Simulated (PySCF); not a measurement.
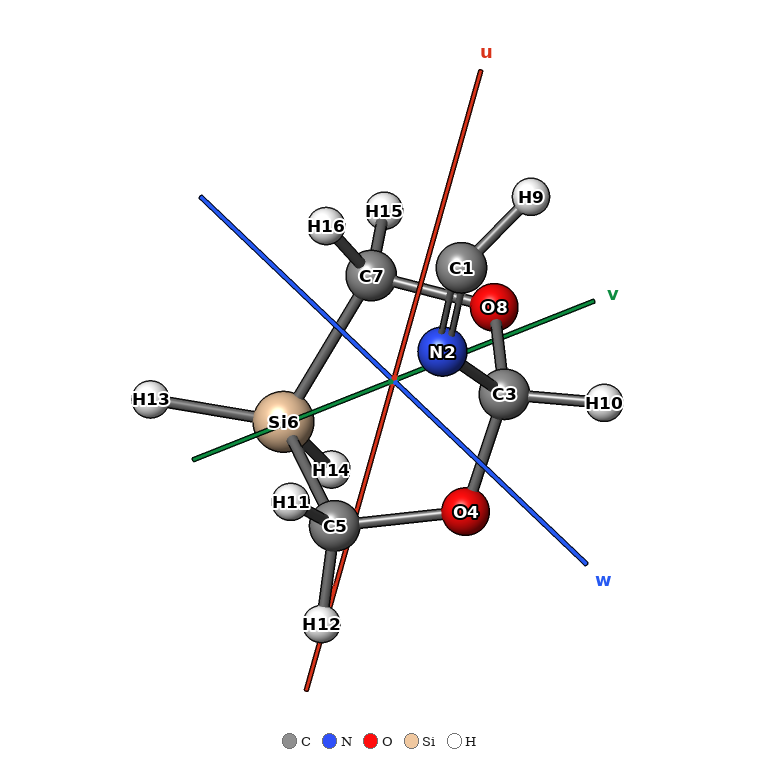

The lines u, v and w are the principal axes of the g tensor. Charge 0, doublet. Computed geometry: GFN2-xTB optimisation. No frequency run is at hand to confirm it as a minimum. Properties computed with UKS B3LYP, pcH-1 on C H N O Si, non-relativistic, mean-field spin-orbit, GIAO (PySCF 2.14.0).

Question. Along which axis does g lie farthest from the free-electron value?

Answer. Along u (nearly parallel to the C1–N2 bond): the shift is −3181 ppm.

Give the principal values and shifts.

```tsv
axis	g	shift (ppm)
u	1.99914	−3181
v	2.00232	−2
w	2.00339	1075
```

The geometry is semi-empirical. Around Si such bond lengths and angles can be off by a tenth of an ångström or more and by several degrees, and values that hang on the shape move with them.

The PySCF run behind this (16 atoms in its input) took 55 s of wall time on one thread of AMD EPYC 9R45, with a peak memory of 0.97 GiB. The host was shared with other jobs.
